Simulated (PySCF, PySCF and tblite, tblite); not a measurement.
# C₆H₈O₂: conformers and averaged spectra, part 2 of 4

PySCF and tblite. Atoms count from 0. The steps go on from the part before.

### 5 Shieldings, conformer 1: PBE0/pcSseg-1 in dichloromethane

Job settings and geometry (Å):

```
{"job": {"xc": "PBE0", "basis": "pcSseg-1", "solvent": "dichloromethane", "kind": "nmr", "pop": true}, "charge": 0, "multiplicity": 1}
O     -2.731321     1.020906     0.510127
C     -1.653647     0.564641     0.202027
C     -1.410348    -0.883163     0.104030
C     -0.220931    -1.398317    -0.199354
C      0.999978    -0.560924    -0.452331
O      2.188118    -1.235424    -0.108417
C      0.854866     0.786921     0.261302
C     -0.464252     1.440200    -0.135455
H     -2.265672    -1.515528     0.295675
H     -0.073530    -2.467894    -0.269705
H      1.088416    -0.393532    -1.535897
H      2.183992    -1.415378     0.838931
H      0.872014     0.620313     1.342697
H      1.695229     1.434024     0.004969
H     -0.588782     2.410405     0.347881
H     -0.481730     1.601693    -1.217890
```

What it wrote:

```text
coarse grid: 13648 points
cycle   1  E = -383.1836337575  dE =  1.323e+00  |g| = 9.295e-01  |ddm| = 3.676e+00
cycle   2  E = -382.8615205470  dE =  3.221e-01  |g| = 1.610e+00  |ddm| = 2.384e+00
cycle   3  E = -383.3355146854  dE = -4.740e-01  |g| = 2.171e-01  |ddm| = 1.784e+00
cycle   4  E = -383.3450357820  dE = -9.521e-03  |g| = 6.383e-02  |ddm| = 2.142e-01
cycle   5  E = -383.3456915015  dE = -6.557e-04  |g| = 1.949e-02  |ddm| = 5.674e-02
cycle   6  E = -383.3457657740  dE = -7.427e-05  |g| = 4.693e-03  |ddm| = 1.870e-02
cycle   7  E = -383.3457697163  dE = -3.942e-06  |g| = 1.272e-03  |ddm| = 3.848e-03
final grid: 132640 points
cycle   8  E = -383.4154182888  dE = -2.045e-05  |g| = 1.454e-02  |ddm| = 3.688e-02
cycle   9  E = -383.4153266977  dE =  9.159e-05  |g| = 2.635e-02  |ddm| = 3.310e-02
cycle  10  E = -383.4154595614  dE = -1.329e-04  |g| = 2.303e-03  |ddm| = 2.239e-02
cycle  11  E = -383.4154605590  dE = -9.977e-07  |g| = 3.295e-04  |ddm| = 1.786e-03
cycle  12  E = -383.4154605748  dE = -1.573e-08  |g| = 1.480e-04  |ddm| = 3.462e-04
cycle  13  E = -383.4154605790  dE = -4.244e-09  |g| = 3.083e-05  |ddm| = 1.245e-04
cycle  14  E = -383.4154605792  dE = -1.797e-10  |g| = 1.271e-05  |ddm| = 3.293e-05
converged SCF energy = -383.4154605792

GIAO shielding tensors (ppm)
atom      isotropic    diamagn.    paramagn.     s11        s22        s33       span
  0 O     -283.859     399.399    -683.258   -850.192   -342.914    341.528   1191.719
  1 C      -19.305     248.889    -268.194    -99.975    -65.504    107.562    207.538
  2 C       52.194     254.742    -202.548    -40.761     58.876    138.467    179.228
  3 C       17.213     256.088    -238.875   -105.875     19.922    137.591    243.466
  4 C      113.782     245.739    -131.957     90.475    104.346    146.524     56.049
  5 O      277.069     390.753    -113.684    257.891    271.224    302.092     44.201
  6 C      148.074     248.591    -100.518    126.776    147.787    169.657     42.881
  7 C      145.753     251.278    -105.525    132.066    135.450    169.744     37.678
  8 H       25.601      30.468      -4.867     23.891     24.610     28.303      4.411
  9 H       24.013      30.631      -6.619     20.149     24.205     27.684      7.535
 10 H       26.893      29.790      -2.897     23.264     27.250     30.165      6.901
 11 H       30.174      32.348      -2.174     22.608     26.978     40.935     18.327
 12 H       29.846      31.474      -1.628     26.568     29.535     33.436      6.868
 13 H       29.265      29.997      -0.732     24.811     28.211     34.773      9.962
 14 H       29.221      29.751      -0.529     24.970     28.317     34.377      9.407
 15 H       29.104      29.899      -0.795     25.815     28.019     33.478      7.662
```

Wall time 31 s (1 thread of Intel Xeon at 2.60GHz, shared host); peak memory 0.91 GiB.

This run: HOMO -7.34 eV, LUMO -1.62 eV; dipole 3.10 D.

The fields below are evaluated on a grid from the run's orbitals.

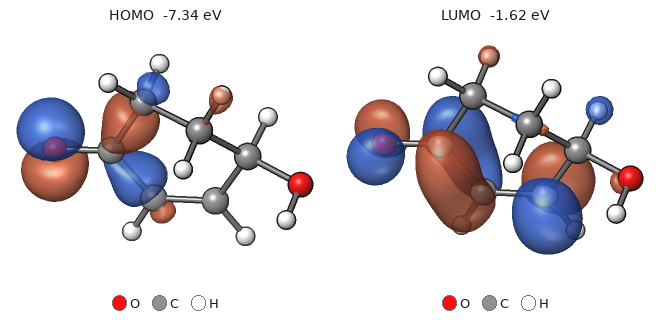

PBE0/pcSseg-1 orbitals near the gap, drawn at the value that encloses 70 % of each; the two colours are the two signs.

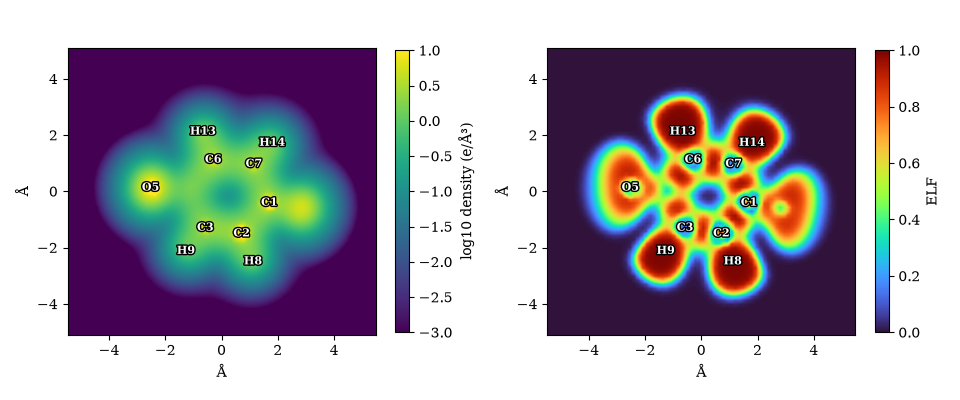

Density (left) and ELF (right) in a plane through or near 10 of the atoms.

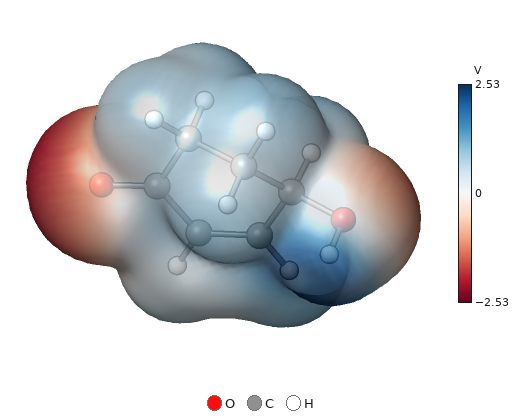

The potential that a unit positive charge feels on the 0.002 e/bohr³ surface, from -2.07 V near O0 to 2.53 V near H11.

### 6 Shieldings, conformer 2: PBE0/pcSseg-1 in dichloromethane

Job settings and geometry (Å):

```
{"job": {"xc": "PBE0", "basis": "pcSseg-1", "solvent": "dichloromethane", "kind": "nmr", "pop": false}, "charge": 0, "multiplicity": 1}
O      2.837971     0.896927     0.336307
C      1.678903     0.611107     0.136897
C      0.599937     1.608755     0.181638
C     -0.679287     1.303103    -0.022204
C     -1.149719    -0.088689    -0.311336
O     -2.459360    -0.222098     0.196095
C     -0.169813    -1.099159     0.291651
C      1.240276    -0.799789    -0.203876
H      0.907613     2.621862     0.396172
H     -1.459475     2.048529     0.024823
H     -1.166101    -0.218546    -1.412139
H     -2.758564    -1.127987     0.064175
H     -0.209454    -1.014322     1.380163
H     -0.457379    -2.117723     0.017361
H      1.964014    -1.504873     0.207816
H      1.272839    -0.888152    -1.294954
```

What it wrote:

```text
coarse grid: 13648 points
cycle   1  E = -383.1821815985  dE =  1.325e+00  |g| = 9.310e-01  |ddm| = 3.676e+00
cycle   2  E = -382.8637329076  dE =  3.184e-01  |g| = 1.605e+00  |ddm| = 2.396e+00
cycle   3  E = -383.3343981418  dE = -4.707e-01  |g| = 2.191e-01  |ddm| = 1.784e+00
cycle   4  E = -383.3440133506  dE = -9.615e-03  |g| = 6.416e-02  |ddm| = 2.180e-01
cycle   5  E = -383.3446783102  dE = -6.650e-04  |g| = 1.900e-02  |ddm| = 5.738e-02
cycle   6  E = -383.3447494450  dE = -7.113e-05  |g| = 4.388e-03  |ddm| = 1.848e-02
cycle   7  E = -383.3447529319  dE = -3.487e-06  |g| = 1.094e-03  |ddm| = 3.672e-03
final grid: 132640 points
cycle   8  E = -383.4143352254  dE = -2.815e-05  |g| = 1.350e-02  |ddm| = 3.384e-02
cycle   9  E = -383.4142576159  dE =  7.761e-05  |g| = 2.433e-02  |ddm| = 3.050e-02
cycle  10  E = -383.4143712499  dE = -1.136e-04  |g| = 2.264e-03  |ddm| = 2.071e-02
cycle  11  E = -383.4143722191  dE = -9.692e-07  |g| = 3.418e-04  |ddm| = 1.812e-03
cycle  12  E = -383.4143722368  dE = -1.772e-08  |g| = 1.452e-04  |ddm| = 3.837e-04
cycle  13  E = -383.4143722408  dE = -3.938e-09  |g| = 2.862e-05  |ddm| = 1.218e-04
cycle  14  E = -383.4143722409  dE = -1.531e-10  |g| = 1.044e-05  |ddm| = 2.919e-05
converged SCF energy = -383.4143722409

GIAO shielding tensors (ppm)
atom      isotropic    diamagn.    paramagn.     s11        s22        s33       span
  0 O     -281.718     399.193    -680.911   -846.187   -341.811    342.844   1189.031
  1 C      -18.973     248.701    -267.673    -99.097    -64.965    107.144    206.240
  2 C       53.322     253.888    -200.566    -39.219     59.175    140.011    179.230
  3 C       19.367     255.361    -235.994   -104.138     18.613    143.625    247.763
  4 C      113.318     245.591    -132.273     90.567    103.874    145.514     54.948
  5 O      281.557     388.663    -107.106    230.659    295.569    318.444     87.785
  6 C      148.101     248.866    -100.765    126.893    147.840    169.570     42.678
  7 C      146.728     251.283    -104.555    133.406    135.692    171.088     37.682
  8 H       25.563      30.101      -4.538     23.799     24.669     28.221      4.423
  9 H       23.937      30.096      -6.160     20.143     23.815     27.852      7.708
 10 H       26.530      30.251      -3.722     22.387     27.026     30.177      7.790
 11 H       30.024      30.782      -0.758     21.185     26.794     42.092     20.907
 12 H       29.692      31.089      -1.397     26.558     29.113     33.405      6.848
 13 H       29.436      30.683      -1.246     24.838     28.584     34.886     10.048
 14 H       29.241      29.786      -0.544     24.979     28.360     34.385      9.406
 15 H       29.176      30.030      -0.854     25.835     28.102     33.591      7.756
```

It took 21 s on 1 thread of Intel Xeon at 2.60GHz, shared host; peak memory 0.93 GiB.

Key values: HOMO -7.33 eV, LUMO -1.59 eV; dipole 4.73 D.

### 7 Shieldings, conformer 3: PBE0/pcSseg-1 in dichloromethane

Job settings and geometry (Å):

```
{"job": {"xc": "PBE0", "basis": "pcSseg-1", "solvent": "dichloromethane", "kind": "nmr", "pop": false}, "charge": 0, "multiplicity": 1}
O     -2.202495     2.011897    -0.200994
C     -1.295797     1.224410    -0.051400
C      0.109361     1.653404     0.036100
C      1.119729     0.798415     0.175162
C      0.932163    -0.688973     0.250536
O      1.994511    -1.402492    -0.340644
C     -0.362491    -1.082249    -0.458712
C     -1.524843    -0.265635     0.091373
H      0.277607     2.719575    -0.021209
H      2.140792     1.155272     0.237308
H      0.854412    -0.964230     1.322112
H      2.830082    -1.109189     0.039040
H     -0.235562    -0.893894    -1.526184
H     -0.540940    -2.149286    -0.323996
H     -2.461783    -0.529323    -0.400986
H     -1.642343    -0.468757     1.161084
```

What it wrote:

```text
coarse grid: 13648 points
cycle   1  E = -383.1801086916  dE =  1.330e+00  |g| = 9.340e-01  |ddm| = 3.682e+00
cycle   2  E = -382.8556000729  dE =  3.245e-01  |g| = 1.615e+00  |ddm| = 2.457e+00
cycle   3  E = -383.3337767847  dE = -4.782e-01  |g| = 2.175e-01  |ddm| = 1.829e+00
cycle   4  E = -383.3432738494  dE = -9.497e-03  |g| = 6.515e-02  |ddm| = 2.186e-01
cycle   5  E = -383.3439634283  dE = -6.896e-04  |g| = 1.935e-02  |ddm| = 5.904e-02
cycle   6  E = -383.3440371667  dE = -7.374e-05  |g| = 4.469e-03  |ddm| = 1.934e-02
cycle   7  E = -383.3440406980  dE = -3.531e-06  |g| = 1.288e-03  |ddm| = 3.754e-03
final grid: 132640 points
cycle   8  E = -383.4137986866  dE = -2.243e-05  |g| = 1.412e-02  |ddm| = 3.674e-02
cycle   9  E = -383.4137112275  dE =  8.746e-05  |g| = 2.567e-02  |ddm| = 3.309e-02
cycle  10  E = -383.4138377719  dE = -1.265e-04  |g| = 2.229e-03  |ddm| = 2.213e-02
cycle  11  E = -383.4138387131  dE = -9.412e-07  |g| = 3.187e-04  |ddm| = 1.765e-03
cycle  12  E = -383.4138387277  dE = -1.462e-08  |g| = 1.511e-04  |ddm| = 3.831e-04
cycle  13  E = -383.4138387322  dE = -4.470e-09  |g| = 3.361e-05  |ddm| = 1.264e-04
cycle  14  E = -383.4138387324  dE = -2.208e-10  |g| = 1.252e-05  |ddm| = 3.553e-05
converged SCF energy = -383.4138387324

GIAO shielding tensors (ppm)
atom      isotropic    diamagn.    paramagn.     s11        s22        s33       span
  0 O     -282.570     399.227    -681.797   -847.382   -343.335    343.007   1190.389
  1 C      -19.171     248.639    -267.810    -99.782    -64.950    107.218    207.000
  2 C       53.057     254.240    -201.183    -39.254     59.328    139.098    178.352
  3 C       17.819     257.537    -239.718   -105.231     21.425    137.263    242.494
  4 C      113.958     245.195    -131.237     95.983     99.731    146.161     50.178
  5 O      287.149     388.643    -101.494    234.911    278.407    348.128    113.217
  6 C      151.279     247.297     -96.019    132.044    151.761    170.031     37.987
  7 C      146.864     250.969    -104.105    133.640    136.306    170.645     37.005
  8 H       25.609      30.391      -4.782     23.881     24.667     28.278      4.397
  9 H       24.117      31.079      -6.962     20.366     24.089     27.896      7.531
 10 H       26.577      30.269      -3.692     22.608     26.983     30.138      7.530
 11 H       30.077      30.716      -0.639     21.052     25.940     43.239     22.187
 12 H       29.718      30.590      -0.871     26.305     29.194     33.656      7.350
 13 H       29.323      29.600      -0.277     24.567     28.318     35.084     10.517
 14 H       29.193      29.421      -0.228     24.897     28.300     34.382      9.485
 15 H       29.147      29.731      -0.585     25.792     28.008     33.640      7.847
```

Wall time 22 s (1 thread of Intel Xeon at 2.60GHz, shared host); peak memory 0.98 GiB.

In short: HOMO -7.34 eV, LUMO -1.59 eV; dipole 4.59 D.

### 8 Shieldings, conformer 4: PBE0/pcSseg-1 in dichloromethane

Job settings and geometry (Å):

```
{"job": {"xc": "PBE0", "basis": "pcSseg-1", "solvent": "dichloromethane", "kind": "nmr", "pop": false}, "charge": 0, "multiplicity": 1}
O      2.599888    -1.224145    -0.001836
C      1.533926    -0.651716     0.013449
C      1.428707     0.804680     0.209934
C      0.277002     1.470523     0.165560
C     -1.052067     0.803191    -0.072966
O     -1.756960     0.672260     1.147294
C     -0.856184    -0.536398    -0.792219
C      0.215306    -1.384910    -0.113912
H      2.364597     1.313872     0.393784
H      0.246229     2.533958     0.358430
H     -1.689178     1.456473    -0.679857
H     -1.233695     0.133495     1.751901
H     -1.805654    -1.074344    -0.809132
H     -0.559591    -0.334050    -1.822800
H     -0.098965    -1.657641     0.899273
H      0.379042    -2.316304    -0.658313
```

What it wrote:

```text
coarse grid: 13648 points
cycle   1  E = -383.1812716652  dE =  1.312e+00  |g| = 9.292e-01  |ddm| = 3.662e+00
cycle   2  E = -382.8562280003  dE =  3.250e-01  |g| = 1.615e+00  |ddm| = 2.321e+00
cycle   3  E = -383.3338038253  dE = -4.776e-01  |g| = 2.102e-01  |ddm| = 1.738e+00
cycle   4  E = -383.3426296939  dE = -8.826e-03  |g| = 6.833e-02  |ddm| = 2.108e-01
cycle   5  E = -383.3433934219  dE = -7.637e-04  |g| = 2.057e-02  |ddm| = 6.254e-02
cycle   6  E = -383.3434757567  dE = -8.233e-05  |g| = 5.153e-03  |ddm| = 1.990e-02
cycle   7  E = -383.3434806349  dE = -4.878e-06  |g| = 1.122e-03  |ddm| = 4.450e-03
final grid: 132640 points
cycle   8  E = -383.4133384022  dE = -2.464e-05  |g| = 1.439e-02  |ddm| = 3.822e-02
cycle   9  E = -383.4132496428  dE =  8.876e-05  |g| = 2.606e-02  |ddm| = 3.224e-02
cycle  10  E = -383.4133786308  dE = -1.290e-04  |g| = 2.320e-03  |ddm| = 2.179e-02
cycle  11  E = -383.4133796451  dE = -1.014e-06  |g| = 3.685e-04  |ddm| = 1.872e-03
cycle  12  E = -383.4133796650  dE = -1.991e-08  |g| = 1.491e-04  |ddm| = 3.799e-04
cycle  13  E = -383.4133796693  dE = -4.219e-09  |g| = 2.773e-05  |ddm| = 1.311e-04
cycle  14  E = -383.4133796694  dE = -1.487e-10  |g| = 6.955e-06  |ddm| = 2.897e-05
converged SCF energy = -383.4133796694

GIAO shielding tensors (ppm)
atom      isotropic    diamagn.    paramagn.     s11        s22        s33       span
  0 O     -297.459     399.538    -696.997   -879.323   -349.965    336.912   1216.234
  1 C      -19.705     248.530    -268.236    -99.796    -68.564    109.244    209.040
  2 C       50.930     254.274    -203.344    -45.163     58.424    139.530    184.694
  3 C       26.929     255.968    -229.039   -104.095     30.535    154.345    258.440
  4 C      120.911     244.775    -123.864     92.704    109.512    160.517     67.813
  5 O      284.815     391.844    -107.030    244.064    289.852    320.527     76.463
  6 C      152.693     247.677     -94.984    139.793    150.223    168.063     28.270
  7 C      151.440     251.285     -99.844    134.256    138.077    181.987     47.731
  8 H       25.540      30.271      -4.731     23.747     24.633     28.240      4.493
  9 H       24.054      30.078      -6.024     21.786     23.221     27.156      5.371
 10 H       27.239      29.901      -2.662     23.502     25.989     32.226      8.724
 11 H       30.019      32.700      -2.682     21.256     28.667     40.133     18.876
 12 H       29.427      29.943      -0.516     25.015     27.943     35.324     10.310
 13 H       29.440      30.676      -1.237     25.471     27.928     34.920      9.448
 14 H       28.893      30.451      -1.559     25.172     28.892     32.613      7.441
 15 H       29.289      29.739      -0.450     24.847     28.472     34.547      9.700
```

Wall time 22 s (1 thread of Intel Xeon at 2.60GHz, shared host); peak memory 1 GiB.

In short: HOMO -7.36 eV, LUMO -1.73 eV; dipole 2.66 D.

### 9 Shieldings, conformer 5: PBE0/pcSseg-1 in dichloromethane

Job settings and geometry (Å):

```
{"job": {"xc": "PBE0", "basis": "pcSseg-1", "solvent": "dichloromethane", "kind": "nmr", "pop": false}, "charge": 0, "multiplicity": 1}
O      2.901501     0.188024     0.365285
C      1.699563     0.156807     0.228402
C      0.920546     1.364239    -0.108685
C     -0.386986     1.340572    -0.348466
C     -1.209266     0.078991    -0.303831
O     -1.857034    -0.047635     0.953001
C     -0.320887    -1.146930    -0.505619
C      0.878077    -1.091802     0.434686
H      1.483520     2.286593    -0.146366
H     -0.926464     2.257445    -0.552805
H     -1.971579     0.115588    -1.101398
H     -2.352130     0.757719     1.136916
H     -0.909504    -2.042474    -0.305397
H      0.015265    -1.172118    -1.543607
H      0.512615    -1.066559     1.465468
H      1.515163    -1.969516     0.321006
```

What it wrote:

```text
coarse grid: 13648 points
cycle   1  E = -383.1806055548  dE =  1.318e+00  |g| = 9.296e-01  |ddm| = 3.668e+00
cycle   2  E = -382.8647837712  dE =  3.158e-01  |g| = 1.601e+00  |ddm| = 2.281e+00
cycle   3  E = -383.3334143574  dE = -4.686e-01  |g| = 2.107e-01  |ddm| = 1.711e+00
cycle   4  E = -383.3422021577  dE = -8.788e-03  |g| = 6.904e-02  |ddm| = 2.165e-01
cycle   5  E = -383.3429903323  dE = -7.882e-04  |g| = 2.019e-02  |ddm| = 6.385e-02
cycle   6  E = -383.3430708041  dE = -8.047e-05  |g| = 4.664e-03  |ddm| = 1.939e-02
cycle   7  E = -383.3430747398  dE = -3.936e-06  |g| = 1.088e-03  |ddm| = 3.699e-03
final grid: 132640 points
cycle   8  E = -383.4124965929  dE = -2.347e-05  |g| = 1.368e-02  |ddm| = 3.781e-02
cycle   9  E = -383.4124160929  dE =  8.050e-05  |g| = 2.481e-02  |ddm| = 3.078e-02
cycle  10  E = -383.4125328574  dE = -1.168e-04  |g| = 2.219e-03  |ddm| = 2.068e-02
cycle  11  E = -383.4125337883  dE = -9.309e-07  |g| = 3.015e-04  |ddm| = 1.710e-03
cycle  12  E = -383.4125338008  dE = -1.243e-08  |g| = 1.454e-04  |ddm| = 3.448e-04
cycle  13  E = -383.4125338048  dE = -4.010e-09  |g| = 2.574e-05  |ddm| = 1.193e-04
cycle  14  E = -383.4125338049  dE = -1.315e-10  |g| = 7.787e-06  |ddm| = 2.876e-05
converged SCF energy = -383.4125338049

GIAO shielding tensors (ppm)
atom      isotropic    diamagn.    paramagn.     s11        s22        s33       span
  0 O     -295.335     399.152    -694.487   -874.517   -346.910    335.423   1209.940
  1 C      -20.848     248.183    -269.031   -102.390    -68.624    108.471    210.861
  2 C       50.162     254.035    -203.872    -48.166     59.314    139.338    187.504
  3 C       27.757     256.636    -228.879   -101.961     32.125    153.108    255.069
  4 C      120.805     243.407    -122.602     98.484    105.143    158.789     60.305
  5 O      287.513     390.460    -102.947    242.878    296.779    322.882     80.004
  6 C      153.019     246.861     -93.842    143.785    148.419    166.854     23.069
  7 C      149.926     250.046    -100.120    133.541    137.029    179.208     45.667
  8 H       25.520      30.310      -4.790     23.740     24.509     28.312      4.572
  9 H       24.149      30.640      -6.492     21.948     23.225     27.273      5.325
 10 H       26.990      29.901      -2.912     23.028     25.621     32.321      9.292
 11 H       30.131      31.206      -1.076     21.062     26.225     43.106     22.044
 12 H       29.391      29.400      -0.008     24.955     27.885     35.335     10.380
 13 H       29.509      30.165      -0.656     25.642     27.961     34.924      9.282
 14 H       28.490      29.407      -0.917     24.445     28.912     32.112      7.667
 15 H       29.435      29.350       0.085     25.037     28.624     34.643      9.606
```

It took 22 s on 1 thread of Intel Xeon at 2.60GHz, shared host; peak memory 0.96 GiB.

This run: HOMO -7.32 eV, LUMO -1.69 eV; dipole 5.16 D.

(Part 2 of 4 ends here.)
